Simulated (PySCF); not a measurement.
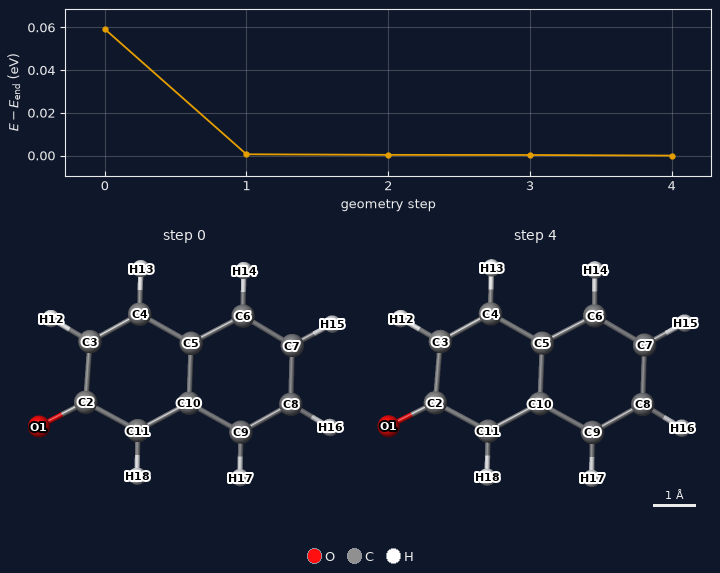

First and last geometry of a relaxation of C10H7O (charge −1), with the history of the run. Style: ball-and-stick. Shown at a tilt.

The start comes from GFN2-xTB.

Level of theory: PBE0-D3(BJ)/def2-SVP geometry optimisation, gas phase in PySCF. 

Read the history and describe the run.

It converged. After 4 geometry steps the energy has fallen by 0.059 eV. The largest move after the best rigid fit is that of H15, 0.041 Å. By element the largest moves are H 0.041 Å, O 0.036 Å, C 0.034 Å. Among the contacts that change: C2–C3 1.452 → 1.468 Å, C2–C11 1.419 → 1.434 Å, C10–C11 1.387 → 1.401 Å, C5–C10 1.432 → 1.444 Å.

Limits of the set-up: the basis has no diffuse functions, which an anion needs.

Time and hardware: the PBE0-D3(BJ)/def2-SVP geometry optimisation behind this (18 atoms in its input) took 4.1 min of wall time on one thread (processor not recorded).
